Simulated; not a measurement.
# Au(100) / 5 layers LiF / Au(100): current against voltage, part 2 of 2

How does Au(100) / 5 layers LiF / Au(100) conduct as the bias rises, and where does the voltage fall?

unnamed code; plane-wave DFT, PBE+D3(BJ), PAW files; relaxation of a short slab with its lowest layers held; PAW set soft_1 (the session's first sound run).

So far. Step 2 (Relaxation of a short slab): The largest force component on a free atom ends at 0.021 eV/Å, under the tolerance of 0.03, after 3 steps.

## 3. The bias sweep

This step: plane-wave DFT, PBE, PAW files; density and current solved under bias between two reservoirs (Landauer), middle relaxed in a short slab, bulk layers laid on; PAW set soft_1.

System of this step: Au(100) / 5 layers LiF / Au(100). The cell holds 35 atoms: 25 Au, 5 F and 5 Li. Cell: a = 2.884 Å, b = 2.884 Å, c = 74.585 Å, α = 90.0°, β = 90.0°, γ = 90.0°. It derives from LiF and Au. Regions: left lead, 13 atoms (13 Au); barrier, 10 atoms (5 F and 5 Li); right lead, 12 atoms (12 Au). Vacuum lies along c.

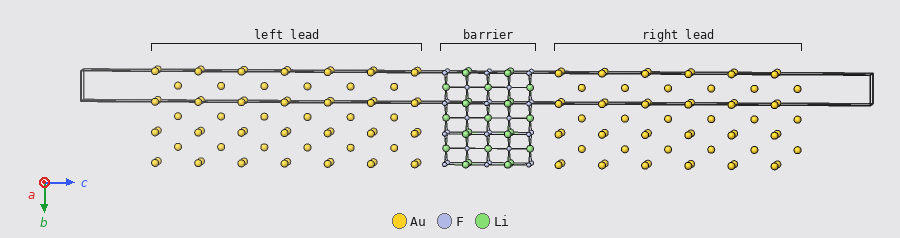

The cell of this step (gold yellow, fluorine light blue, lithium green). 1×3×1 cells are drawn. Some periodic images of atoms are drawn too.

File input.yaml:

```yaml
crystal:
  lattice:
    - [2.8837582304, 0.0, 0.0]
    - [0.0, 2.8837582304, 0.0]
    - [0.0, 0.0, 74.5847011526]
  atoms:
    - { symbol: Au, position: [0.0, 0.0, 0.0938530274] }
    - { symbol: Au, position: [0.5, 0.5, 0.1211927495] }
    - { symbol: Au, position: [0.0, 0.0, 0.1485324715] }
    - { symbol: Au, position: [0.5, 0.5, 0.1758721936] }
    - { symbol: Au, position: [0.0, 0.0, 0.2032119157] }
    - { symbol: Au, position: [0.5, 0.5, 0.2305516377] }
    - { symbol: Au, position: [0.0, 0.0, 0.2578913598] }
    - { symbol: Au, position: [0.5, 0.5, 0.2852310819] }
    - { symbol: Au, position: [0.0, 0.0, 0.3125708039] }
    - { symbol: Au, position: [0.5, 0.5, 0.339910526] }
    - { symbol: Au, position: [0.0, 0.0, 0.3672502481] }
    - { symbol: Au, position: [0.5, 0.5, 0.3951294989] }
    - { symbol: Au, position: [0.0, 0.0, 0.4228006568] }
    - { symbol: F, position: [0.0, 0.0, 0.4607344009] }
    - { symbol: Li, position: [0.5, 0.5, 0.4608503911] }
    - { symbol: F, position: [0.5, 0.5, 0.4874351285] }
    - { symbol: Li, position: [0.0, 0.0, 0.4874119657] }
    - { symbol: F, position: [0.0, 0.0, 0.5140560329] }
    - { symbol: Li, position: [0.5, 0.5, 0.5140570119] }
    - { symbol: F, position: [0.5, 0.5, 0.5406790769] }
    - { symbol: Li, position: [0.0, 0.0, 0.5406978787] }
    - { symbol: F, position: [0.0, 0.0, 0.5673705217] }
    - { symbol: Li, position: [0.5, 0.5, 0.5672628914] }
    - { symbol: Au, position: [0.0, 0.0, 0.6051085333] }
    - { symbol: Au, position: [0.5, 0.5, 0.6327497519] }
    - { symbol: Au, position: [0.0, 0.0, 0.660089474] }
    - { symbol: Au, position: [0.5, 0.5, 0.6874291961] }
    - { symbol: Au, position: [0.0, 0.0, 0.7147689181] }
    - { symbol: Au, position: [0.5, 0.5, 0.7421086402] }
    - { symbol: Au, position: [0.0, 0.0, 0.7694483623] }
    - { symbol: Au, position: [0.5, 0.5, 0.7967880843] }
    - { symbol: Au, position: [0.0, 0.0, 0.8241278064] }
    - { symbol: Au, position: [0.5, 0.5, 0.8514675285] }
    - { symbol: Au, position: [0.0, 0.0, 0.8788072505] }
    - { symbol: Au, position: [0.5, 0.5, 0.9061469726] }
kpoints:
  mp_grid: { grid: [7, 7, 1] }
hamiltonian:
  xc: pbe
  pseudopotentials: { kind: paw, paw: { folder: soft_1 } }
scf:
  occupations: { method: fermi_dirac, width: 0.1 }
  max_iter: 80
output:
  current_voltage:
    leads: [[4, 6], [29, 31]]
    bias: [0.25, 0.5, 1.0]
    kmesh: [18, 18]
    de: 0.036
    electrode_ends: [12, 23]
  write_potential: true
  write_density: true
  volumetric_format: npy
  elf: true
```

The run is started by

```
$ dft run input.yaml --threads 4 --pin off --max-ram 15360MiB --backend cpu --events-out ev --progress --plain --runs-dir out
```

Numbers of over 12 decimals in the logs are rounded to 6 here.

Log:

```text
[...]
Crystal: 35 atoms, lattice volume = 620.251 Å³
Basis set: ecut = 420 eV, 12077 PW (Γ)
Bands: 315, of which v1, the nominal top of the filled ones, is band 263 counted from 1 (262 counted from 0)
Symmetry: 8 space group operations
[...]
k-points: 10 of 49
[...]
SCF iter   1: F=—  HF=-333870.730201 eV  |F-HF|=—  |Δ(HF+E_count)|=         —  Δρ=7.41e-2  dr2=2.02e2  ethr=3.10e-3  ⟨swp⟩=6.4  Hψ=11811  notcnv=0  defer=106
[...]
SCF iter  12: F=-333858.928436 eV  HF=-333858.928436 eV  |F-HF|=3.81e-8  |Δ(HF+E_count)|=   2.56e-7  Δρ=2.55e-6  dr2=8.08e-8  ethr=1.90e-11  ⟨swp⟩=15.0  Hψ=17992  notcnv=0
SCF 1 converged in 12 iterations: F = -333858.928436 eV  dr2 = 8.08e-8
[...]
bias +0 V, iteration  1: dr2 1.28e-1 eV, mean Fermi level 13.7671 eV
bias +0 V, iteration  2: dr2 7.83e-3 eV, mean Fermi level 13.7636 eV
bias +0 V, iteration  3: dr2 5.47e-4 eV, mean Fermi level 13.7653 eV
bias +0 V, iteration  4: dr2 6.76e-5 eV, mean Fermi level 13.7658 eV
bias +0 V, iteration  5: dr2 9.27e-6 eV, mean Fermi level 13.7658 eV
bias +0 V, iteration  6: dr2 3.32e-7 eV, mean Fermi level 13.7658 eV
bias +0 V, iteration  7: dr2 4.15e-8 eV, mean Fermi level 13.7658 eV
bias +0.25 V, iteration  1: dr2 1.52e1 eV, mean Fermi level 13.7698 eV
bias +0.25 V, iteration  2: dr2 3.51e0 eV, mean Fermi level 13.7646 eV
bias +0.25 V, iteration  3: dr2 8.13e-3 eV, mean Fermi level 13.7626 eV
bias +0.25 V, iteration  4: dr2 3.45e-4 eV, mean Fermi level 13.7624 eV
bias +0.25 V, iteration  5: dr2 7.38e-6 eV, mean Fermi level 13.7625 eV
bias +0.25 V, iteration  6: dr2 9.49e-7 eV, mean Fermi level 13.7625 eV
bias +0.25 V, iteration  7: dr2 1.71e-7 eV, mean Fermi level 13.7625 eV
bias +0.25 V, iteration  8: dr2 1.76e-8 eV, mean Fermi level 13.7625 eV
bias +0.5 V, iteration  1: dr2 1.20e-5 eV, mean Fermi level 13.7597 eV
bias +0.5 V, iteration  2: dr2 2.91e-6 eV, mean Fermi level 13.7592 eV
bias +0.5 V, iteration  3: dr2 2.33e-6 eV, mean Fermi level 13.7592 eV
bias +0.5 V, iteration  4: dr2 1.05e-6 eV, mean Fermi level 13.7592 eV
bias +0.5 V, iteration  5: dr2 1.41e-7 eV, mean Fermi level 13.7592 eV
bias +0.5 V, iteration  6: dr2 2.20e-8 eV, mean Fermi level 13.7592 eV
bias +1 V, iteration  1: dr2 2.58e-5 eV, mean Fermi level 13.7537 eV
bias +1 V, iteration  2: dr2 1.54e-5 eV, mean Fermi level 13.7528 eV
bias +1 V, iteration  3: dr2 1.65e-5 eV, mean Fermi level 13.7526 eV
bias +1 V, iteration  4: dr2 1.43e-5 eV, mean Fermi level 13.7526 eV
bias +1 V, iteration  5: dr2 3.94e-6 eV, mean Fermi level 13.7526 eV
bias +1 V, iteration  6: dr2 1.36e-6 eV, mean Fermi level 13.7526 eV
bias +1 V, iteration  7: dr2 7.64e-7 eV, mean Fermi level 13.7526 eV
bias +1 V, iteration  8: dr2 2.95e-9 eV, mean Fermi level 13.7526 eV
transmission: 264 of 2640 steps passed
transmission: 528 of 2640 steps passed
[...]
transmission: 2860 of 2860 steps passed
[...]
SCF converged after 12 iterations
Free energy (F): -333858.928436 eV
[...]
Internal energy: -333858.726334 eV  (E = F + TS)
E sigma→0 (E₀):  -333858.827385 eV
Entropy (-TS):   -0.202102 eV (-5.774 meV/atom)
Fermi energy:    13.750444 eV
[...]
--- Band table (eV; the first three rows and the last of 10) ---
  k-point 0: bands = [... 259 lower, 12.0070, 12.0122, 12.0428, 12.0428, 12.0611, 12.0611, 12.1240, 12.1240, ... 48 higher]
  k-point 1: bands = [... 259 lower, 11.9513, 11.9608, 12.0600, 12.0676, 12.0754, 12.0995, 12.1049, 12.3095, ... 48 higher]
  k-point 2: bands = [... 259 lower, 11.9555, 11.9589, 11.9964, 12.0016, 12.3279, 12.6937, 13.2229, 13.5847, ... 48 higher]
  k-point 9: bands = [... 259 lower, 15.8865, 16.2004, 16.3772, 16.4230, 16.4525, 16.7548, 16.9791, 17.0605, ... 48 higher]
--- Current–voltage curve ---
  leads      : [4, 6] from 7.00 to 27.39 and [29, 31] from 47.19 to 67.58 Å, reservoirs outside 19.98 and 54.61
  electrodes : end at 31.53 and 45.13 Å
  density    : 356 bands, filled at a thermal energy of 1.000e-1 eV; current at 300 K
  bias (V)   current (A)   every other point   every other energy   edges, levels   drop (V)   electrons moved   misfit (meV)   iterations
        +0      0.0000e0            0.0000e0             0.0000e0        0.0000e0     +0.000            0.00e0           89.9   7
     +0.25    1.8010e-12          1.6151e-12           1.8010e-12      1.4844e-15     +0.248           1.06e-3           89.0   8
      +0.5    3.6021e-12          3.2250e-12           3.6020e-12      1.0886e-11     +0.497           2.12e-3           88.1   6
        +1    7.7914e-12          7.3575e-12           7.7807e-12      8.4596e-15     +0.994           4.25e-3           86.6   8
  At 0 V the conductance is 7.2484e-12 S, 8.7162e7 S/m².
```

Wall time 19 min (4 threads of Arm Neoverse V1, shared host); peak memory 5.4 GiB; 68 min of CPU time.

The column dr2 measures how far the density is from self-consistency, as an energy; F and HF (Harris–Foulkes) agree once it is small.

This run has no spin polarisation although its electron count is odd.

Numbers from this step:

```
free energy                               : -333858.9284 eV
energy at zero smearing                   : -333858.8274 eV
Fermi energy                              : 13.75 eV
conductance at 0 V                        : 87161615 S/m²
conductance at 0 V per cell               : 9.36e-8 G₀
current at 0.25 V                         : 1.80e-12 A
voltage drop at 0.25 V                    : 0.2484 V
current at 0.5 V                          : 3.60e-12 A
voltage drop at 0.5 V                     : 0.4968 V
current at 1 V                            : 7.79e-12 A
voltage drop at 1 V                       : 0.9939 V
cell area                                 : 8.316 Å²
I/V at the lowest positive bias, per cell : 9.30e-8 G₀
```

Cell area 8.316 Å². Table of current through one cell, I by bias:

```csv
bias (V),"current through one cell, I (pA)"
0.000,0
0.250,1.80
0.500,3.60
1.000,7.79
```

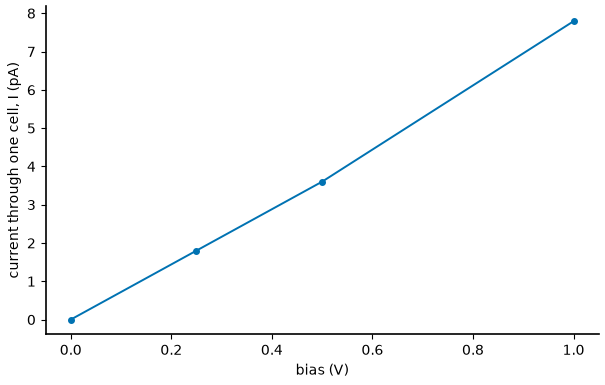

Current through one cell, I against bias.

Curves for up to five of the biases; the window between the two Fermi levels is ±V/2. Transmission per spin, zone mean against energy, zero at the mean Fermi level; read off at these points:

```csv
energy (eV),0 V,0.25 V,0.5 V,1 V
-0.6,-,-,-,1.6e-7
-0.4,-,-,1.2e-7,1.7e-7
-0.2,1.0e-7,1.0e-7,9.9e-8,1.1e-7
0.0,9.3e-8,9.2e-8,9.2e-8,9.2e-8
0.2,8.7e-8,8.6e-8,8.6e-8,8.3e-8
0.4,-,-,7.8e-8,7.5e-8
0.6,-,-,-,7.0e-8
```

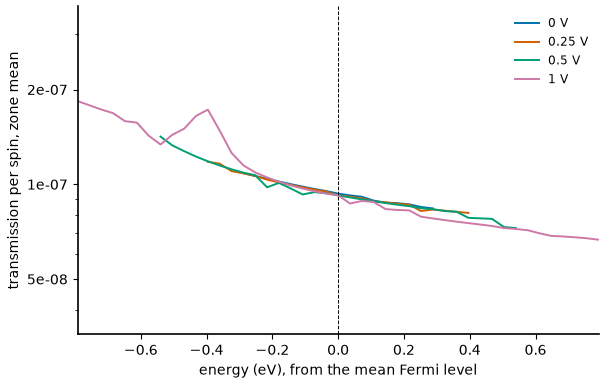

Transmission per spin, zone mean against energy.

Open channels of the leads at 0 V, zone mean against energy, zero at the Fermi level:

```csv
energy (eV),channels left,channels right
-0.288,0.892,0.880
-0.252,0.892,0.892
-0.216,0.904,0.904
-0.180,0.904,0.904
-0.144,0.917,0.917
-0.108,0.929,0.929
-0.072,0.929,0.929
-0.036,0.929,0.929
0.000,0.941,0.941
0.036,0.966,0.966
0.072,0.966,0.966
0.108,0.966,0.941
0.144,0.966,0.966
0.180,0.978,0.978
0.216,0.991,0.991
0.252,0.978,0.966
0.288,0.966,0.966
```

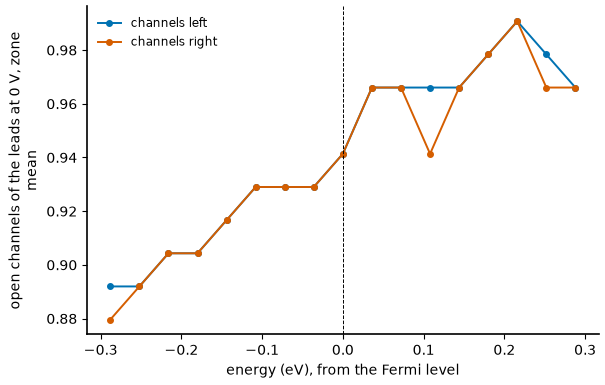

Open channels of the leads at 0 V, zone mean against energy.

The Hartree potential energy less that at 0 V, planar mean by z:

```csv
z (Å),0.25 V (eV),0.5 V (eV),1 V (eV)
0,-0.00509,-0.0100,-0.0199
5,0.107,0.214,0.427
10,0.121,0.243,0.486
15,0.122,0.243,0.486
20,0.121,0.242,0.485
25,0.122,0.243,0.487
30,0.121,0.241,0.482
35,0.0725,0.145,0.289
40,-0.0423,-0.0847,-0.170
45,-0.127,-0.254,-0.509
50,-0.128,-0.257,-0.513
55,-0.127,-0.253,-0.507
60,-0.128,-0.256,-0.513
65,-0.127,-0.255,-0.512
70,-0.108,-0.215,-0.429
```

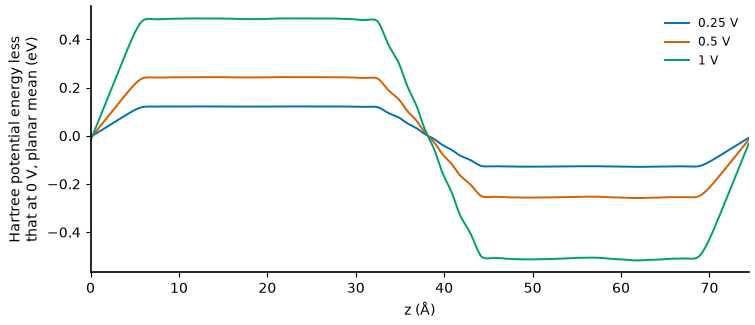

Hartree potential energy less that at 0 V, planar mean, plotted against z.

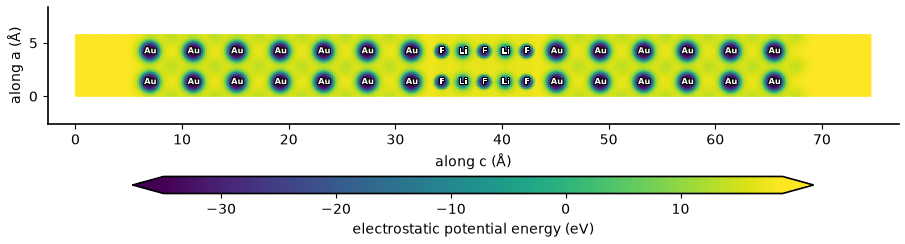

Electrostatic potential energy in the ca plane at fractional y = 0.000, with atoms of Au and F and Li within 0.2 Å of it. With pseudopotentials it is smooth inside the atoms' cores, unlike the true potential. The map starts off the cell's origin, so that atoms lie inside it.

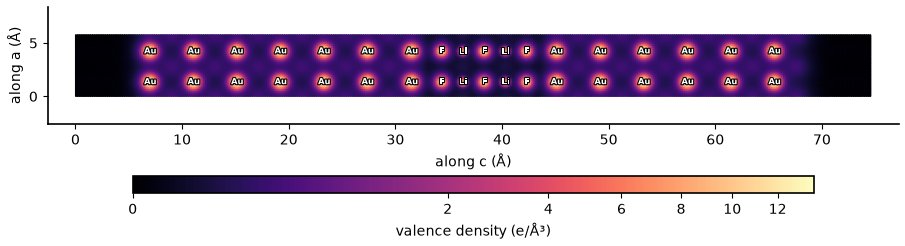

Valence density in the ca plane at fractional y = 0.000, with atoms of Au and F and Li within 0.2 Å of it. It is the smooth field of the valence electrons, not physical close to the nuclei. The map starts off the cell's origin, so that atoms lie inside it. The colour scale is stretched toward low values.

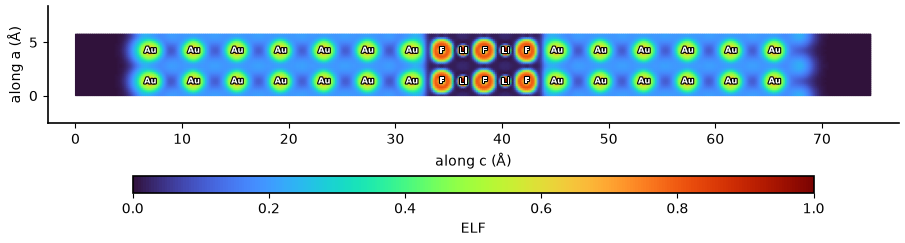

ELF in the ca plane at fractional y = 0.000, with atoms of Au and F and Li within 0.2 Å of it. It is the smooth field of the valence electrons, not physical close to the nuclei. The map starts off the cell's origin, so that atoms lie inside it.

The biased cycles converged, and the potential of a lead differs from one period to the next by at most 90 meV, more than the few hundredths of an eV wanted.

By hand: at 1 V the transmission averages 1.0e-7 per spin between −V/2 and V/2, so I ≈ G0 T V = 7.748×10⁻⁵ S × 1.0e-7 × 1 V = 7.8e-12 A, against 7.8e-12 A from the program's sum.

## 4. Differences of the sweep

This step: plane-wave DFT, PBE, PAW files; density and current solved under bias between two reservoirs (Landauer), differences of the sweep; PAW set soft_1.

dI/dV by differences against bias:

```csv
bias (V),dI/dV by differences (G0 a cell)
0.125,9.3e-8
0.375,9.3e-8
0.750,1.1e-7
```

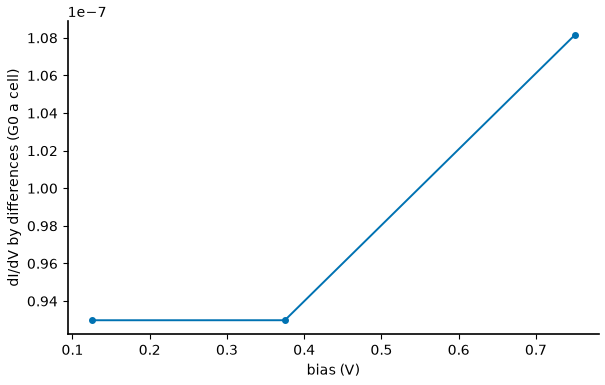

dI/dV by differences against bias.

## 5. Outcome

```yaml
conductance_at_0_v: 8.7e7 S/m²
current_density_at_0p25_v: 21657300 A/m²
current_density_at_0p5_v: 43315000 A/m²
current_density_at_1_v: 93690600 A/m²
voltage_drop_at_1_v: 0.994 V
```

**Reading.** The junction passes 9.4e7 A/m² at 1 V and has a conductance of 8.7e7 S/m² at 0 V. With 9.4e-8 G0 per surface cell the junction is in the tunnelling regime. 99.4 % of the bias falls between the cuts in the two leads at 1 V, the rest at the reservoirs. I/V changes by a factor of 1.1 from 0.25 to 1 V: the curve is close to ohmic. The leads' potential fails to repeat by up to 90 meV, more than the few hundredths of an eV wanted. The program's estimate of what unresolved edges and levels may hide is 3.0 times the current at worst; it passes a fifth at 0.5 V, so those currents, and ratios taken from them, are uncertain by as much. On every other k-point the current differs by up to 10 % (at 0.5 V), so the mesh isn't converged. A semilocal functional makes the barrier's gap too small, which is expected to leave the current too high. Spin-orbit coupling is left out, which matters for Au. The LiF is strained by 1.3 % in plane.

[Logs are printed without paths, hosts, clocks, repeated set-up lines and the standing remarks that a program may print on its own settings, such as how far it seeks lower states.]

[Hosts, paths, dates, database ids (printed as entryN), source tags and the programs' standing remarks are cut or masked in the printed files.]
